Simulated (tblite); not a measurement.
Nudged elastic band, with input and output: C6H10OSn

C6H10OSn, SMILES COC1=C[C@H]([SnH3])C=C1, computed with GFN2-xTB climbing-image nudged elastic band, gas phase (tblite 0.8.0).

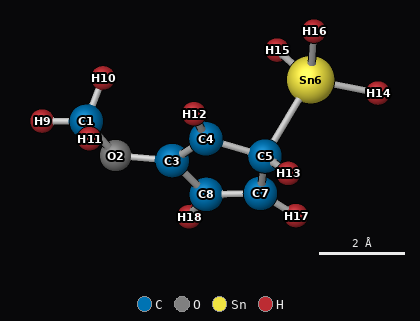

**Figure 1.** The structure as given in the input (ball-and-stick view, seen at a tilt; atoms are numbered from 1 in the order of the input). Sticks mark near contacts.

Input
```
{"job": {"xc": "GFN2-xTB", "basis": "xTB", "kind": "neb"}, "charge": 0, "multiplicity": 1}
C      2.916679     0.139257     0.622687
O      2.169323    -0.837395    -0.057465
C      0.908499    -0.483115    -0.406065
C      0.244106     0.682119    -0.230748
C     -1.120375     0.524282    -0.765495
Sn    -2.482358     0.459698     0.960497
C     -1.124983    -0.828882    -1.347899
C      0.055917    -1.419713    -1.099311
H      3.881113    -0.313515     0.846220
H      2.423738     0.434430     1.555548
H      3.064860     1.029339     0.001933
H      0.603131     1.597720     0.199379
H     -1.468877     1.319712    -1.418305
H     -4.077750     0.168080     0.529211
H     -2.004517    -0.727941     2.023055
H     -2.470938     1.913977     1.794689
H     -1.960113    -1.241719    -1.883007
H      0.365287    -2.411695    -1.370510
```

The first line tells a small driver script what to run in tblite; the rest is the geometry in Å.

Machine: 1 CPU thread, shared host.

Command:
```bash
OMP_NUM_THREADS=1 python <driver script> task.json out
```

Log
```
image   E - E0 / eV
  0       0.0000
  1       0.0250
  2       0.1301
  3       0.3676
  4       0.1620
  5       0.0896
  6       0.0711
```

Summary

- outcome: converged
- forward barrier: 0.368 eV
- wall time: 3.3 s
- peak memory: 0.2 GiB

Hardware used: one thread of Arm Neoverse V2. The machine was shared with other jobs.
